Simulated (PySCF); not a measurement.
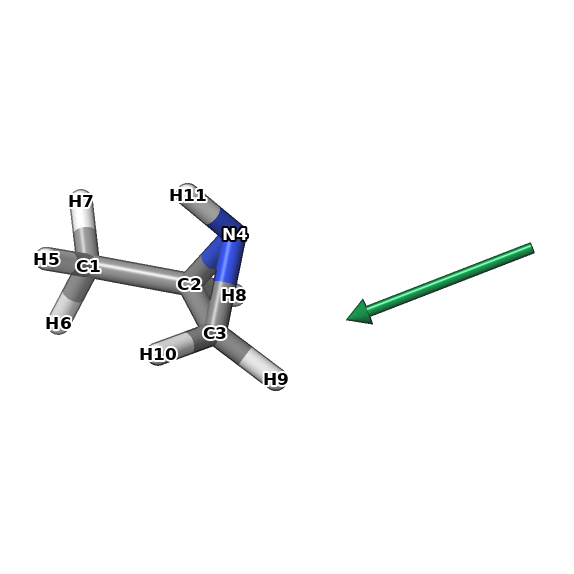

The arrow beside the molecule shows the direction of the dipole moment, from the negative to the positive end (its length means nothing). The computed structure is the end point of a PBE0-D3(BJ)/def2-SVP optimisation. No frequency run is at hand to confirm it as a minimum. Method: BHandHLYP/pcSseg-2, gas phase (PySCF 2.14.0).

**How large is the dipole moment?**

1.86 D; it points from the side of N4 to the side of H6 (the outermost atoms at the two ends).

The BHandHLYP/pcSseg-2 NMR shielding run behind this (11 atoms in its input) took 19 s of wall time on one thread (processor not recorded).
